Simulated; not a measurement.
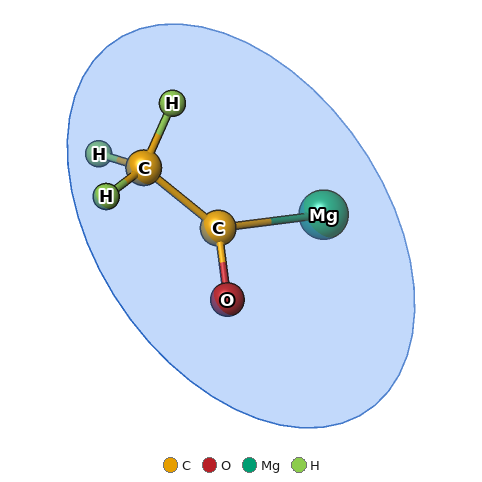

All proper rotation axes (lines) and mirror planes (discs) of the structure are drawn in. Distant atoms are faded towards the background colour. The species has charge −1 and is a spin singlet. The geometry was computed by an optimisation with PBE-D4/def2-SVPD. No frequency run is at hand to confirm it as a minimum.

Name the symmetry elements and the point group.

Answer. It has 1 mirror plane. Point group Cs. The group has 2 operations. The geometry is achiral, and symmetry allows a dipole moment.

Time and hardware: the run behind this (7 atoms in its input) needed 28 s of wall time on 2 threads of Intel Xeon at 2.7 GHz. The host was shared, so the time is rough. The program was a development build.
